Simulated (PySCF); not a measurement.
NMR shielding calculation of C$_{5}$H$_{10}$NPSi

C$_{5}$H$_{10}$NPSi, computed with GIAO PBE0/ANO-RCC-VDZP NMR shielding, non-relativistic, gas phase (PySCF 2.14.0).

Some settings of this run were made unusual or wrong on purpose. The geometry was changed on purpose from one at this level: GFN2-xTB, altered. Figures and captions count atoms from 1; the log counts them from 0 in places.

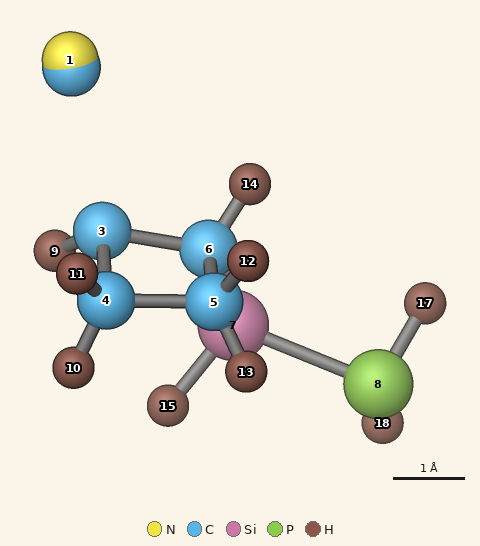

*The input geometry (ball-and-stick view, seen at a tilt; atoms are numbered from 1 in the order of the input). Sticks are drawn by distance; a stretched bond gets none, so the picture shows separate pieces.*

Bond lengths as drawn: C–C 1.53 to 1.55 Å, C–H 1.09 Å, C–N 0.11 Å, C–Si 1.90 Å, H–P 1.38 Å, H–Si 1.47 Å and P–Si 2.24 Å.

What the run reported:

- outcome: converged
- total energy: −769.546724 hartree
- HOMO: −3.12 eV
- LUMO: −1.19 eV
- dipole moment: 1.02 D
- isotropic shielding, N: 118.6 ppm
- isotropic shielding, C: −36.7 to 166.3 ppm
- isotropic shielding, Si: 456.7 ppm
- isotropic shielding, P: 692.8 ppm
- isotropic shielding, H: 27.0 to 31.3 ppm
- hardware: 1 CPU thread, shared host
- wall time: 78 s
- peak memory: 0.93 GiB

Diagnosis:

Some settings of this run were drawn to be unusual or wrong. It converged; results that depend on the unusual settings are not reference values.

The input:
```
{"job": {"kind": "nmr", "xc": "PBE0", "basis": "ANO-RCC-VDZP", "pop": false, "scf": {"max_cycle": 99}}, "charge": 0, "multiplicity": 1}
N     -2.153043     3.094451     0.226233
C     -2.111452     2.993169     0.192910
C     -1.197081     0.806832    -0.478870
C     -1.908653    -0.379257     0.205668
C     -0.720200    -0.534123     1.161479
C      0.091552     0.455332     0.305498
Si     1.440787    -0.353254    -0.763644
P      2.812742    -1.424822     0.640853
H     -1.124491     0.753205    -1.567398
H     -2.038339    -1.224607    -0.466829
H     -2.864430    -0.141302     0.669824
H     -0.930393    -0.162414     2.163388
H     -0.307221    -1.539786     1.242286
H      0.489313     1.301425     0.870309
H      0.832486    -1.373231    -1.628826
H      2.053420     0.673234    -1.617609
H      3.506751    -0.295880     1.038850
H      3.745172    -1.731113    -0.332534
```

The first line tells a small driver script what to run in PySCF; the rest is the geometry in Å.

Launched with:
```bash
OMP_NUM_THREADS=1 python <driver script> task.json out
```

The program's output:
```
final grid: 144608 points
cycle   1  E = -769.2693952470  dE =  3.177e+01  |g| = 1.011e+00  |ddm| = 4.815e+02
cycle   2  E = -768.7051007084  dE =  5.643e-01  |g| = 1.533e+00  |ddm| = 5.142e+01
cycle   3  E = -769.4371791504  dE = -7.321e-01  |g| = 5.465e-01  |ddm| = 3.354e+01
cycle   4  E = -769.5094769522  dE = -7.230e-02  |g| = 3.315e-01  |ddm| = 7.968e+00
cycle   5  E = -769.5444474462  dE = -3.497e-02  |g| = 8.899e-02  |ddm| = 4.282e+00
cycle   6  E = -769.5460611621  dE = -1.614e-03  |g| = 4.670e-02  |ddm| = 1.509e+00
cycle   7  E = -769.5465718905  dE = -5.107e-04  |g| = 2.117e-02  |ddm| = 2.967e-01
cycle   8  E = -769.5467054495  dE = -1.336e-04  |g| = 7.413e-03  |ddm| = 1.482e-01
cycle   9  E = -769.5467236063  dE = -1.816e-05  |g| = 9.046e-04  |ddm| = 8.795e-02
cycle  10  E = -769.5467238303  dE = -2.240e-07  |g| = 1.803e-04  |ddm| = 1.945e-02
cycle  11  E = -769.5467238406  dE = -1.032e-08  |g| = 1.140e-04  |ddm| = 1.462e-03
cycle  12  E = -769.5467238454  dE = -4.837e-09  |g| = 3.040e-05  |ddm| = 8.074e-04
cycle  13  E = -769.5467238460  dE = -5.787e-10  |g| = 7.204e-06  |ddm| = 6.207e-04
converged SCF energy = -769.5467238460

GIAO shielding tensors (ppm)
atom      isotropic    diamagn.    paramagn.     s11        s22        s33       span
  0 N      118.608     512.404    -393.796    -74.846    -36.720    467.390    542.235
  1 C      -36.720     483.891    -520.611   -274.593   -231.764    396.197    670.789
  2 C      126.154     249.166    -123.011     70.185    148.055    160.222     90.037
  3 C      153.553     240.822     -87.269    128.480    152.237    179.943     51.463
  4 C      166.320     240.000     -73.680    147.792    158.531    192.636     44.844
  5 C      148.557     238.602     -90.046    117.275    149.314    179.081     61.807
  6 Si     456.726     890.256    -433.530    424.267    440.496    505.415     81.149
  7 P      692.779     976.516    -283.736    629.606    683.853    764.879    135.273
  8 H       27.876      33.074      -5.198     24.586     28.105     30.937      6.351
  9 H       28.361      31.210      -2.848     26.400     27.310     31.374      4.975
 10 H       28.146      30.281      -2.135     23.811     27.258     33.369      9.558
 11 H       27.705      30.329      -2.625     24.634     26.409     32.071      7.437
 12 H       29.430      31.284      -1.854     25.382     29.456     33.453      8.071
 13 H       27.575      31.028      -3.453     21.785     29.005     31.934     10.148
 14 H       27.892      32.217      -4.325     25.557     26.140     31.979      6.422
 15 H       26.984      31.120      -4.137     23.548     25.481     31.922      8.374
 16 H       31.266      30.136       1.130     26.109     28.403     39.285     13.176
 17 H       30.919      28.407       2.511     25.521     27.522     39.714     14.193
```

Hardware used: one thread of Intel Xeon Platinum 8488C. The machine was shared with other jobs.
